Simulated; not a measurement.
# Formation energy of Sr_Al in AlN

Sr on an Al site (Sr_Al) in AlN (F4̄3m), in a supercell of 54 atoms, by r²SCAN. Formation energies are given with chemical potentials of the pure elements. For Al that is the Al-rich limit. Other conditions shift all charge states alike, by an amount that depends on the compounds of Sr too. The solid line is the lowest formation energy, dotted lines continue each charge state, and the slope is the charge.

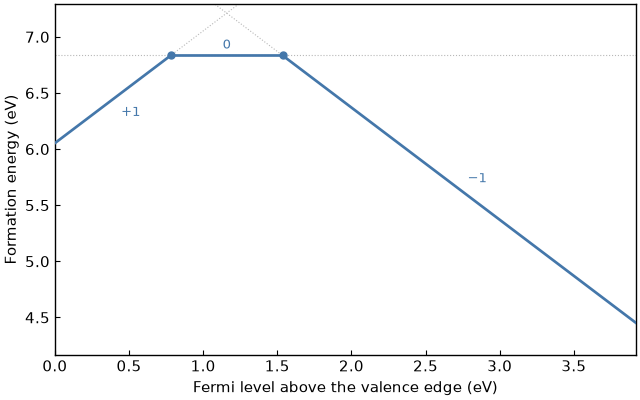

**Which charge state is the lowest with the Fermi level 1.6 eV above the valence edge, and what does the defect cost there?** −1, at 6.77 eV.

**Where is the level ε(+1/0)?** 0.78 eV above the valence edge, which is 3.14 eV below the conduction edge.

**Does it act as a donor or an acceptor when the Fermi level is in the middle of the gap?** As an acceptor: it is negatively charged.

Charge states from +1 to −1 were run. Charged states carry corrections for the periodic images and the potential's zero, of up to 0.58 eV. The gap is 3.92 eV in r²SCAN, as a rule still less than the measured one. The chemical potential of Sr is that of the pure element; where a compound with the host's elements holds it more firmly, the true limit is lower, which raises all these energies alike and leaves the levels alone. Whether AlN takes this structure at room conditions isn't tested here.

Unless a measurement is named, the values are calculated.

Measured cost of this study's runs, whether or not they are used above, all on 4 threads of Arm Neoverse V2, shared host:

| run | level | formula | atoms | charge | k-mesh | cutoff | runs | wall time |
| --- | --- | --- | --- | --- | --- | --- | --- | --- |
| relaxation of atoms | r2SCAN | SrAl26N27 | 54 | -1 | 1×1×1 | 500 eV | 1 | 56 s |
| relaxation of atoms | r2SCAN, spin-polarised | SrAl26N27 | 54 | 0 | 1×1×1 | 500 eV | 1 | 2.1 min |
| relaxation of atoms | r2SCAN | SrAl26N27 | 54 | +1 | 1×1×1 | 500 eV | 1 | 1.8 min |
| relaxation of atoms | r2SCAN, spin-polarised | SrAl26N27 | 54 | +1 | 1×1×1 | 500 eV | 1 | 4.2 min |
| relaxation of atoms and bands | r2SCAN | AlN | 2 | 0 | 3×3×3 | 500 eV | 1 | 1.7 s |
| SCF, from a saved state | r2SCAN | SrAl26N27 | 54 | -1 | 2×2×2 | 500 eV | 1 | 38 s |
| SCF, from a saved state | r2SCAN, spin-polarised | SrAl26N27 | 54 | 0 | 2×2×2 | 500 eV | 3 | 1.8 to 2 min each |
| SCF and fields at the nuclei, from a saved state | r2SCAN, spin-polarised | SrAl26N27 | 54 | 0 | 2×2×2 | 500 eV | 1 | 1.8 min |
| SCF, from a saved state | r2SCAN | SrAl26N27 | 54 | +1 | 2×2×2 | 500 eV | 1 | 47 s |
| SCF and fields at the nuclei, from a saved state | r2SCAN, spin-polarised | SrAl26N27 | 54 | +1 | 2×2×2 | 500 eV | 1 | 100 s |
| SCF and bands | r2SCAN | AlN | 2 | 0 | 6×6×6 | 500 eV | 1 | 1.3 s |
| place-levels (post-processing) | r2SCAN | SrAl26N27 | 54 | 0 | – | – | 1 | 0.35 s |

Each time is that of one step. Some steps read the files of earlier runs, which need not all be listed here.
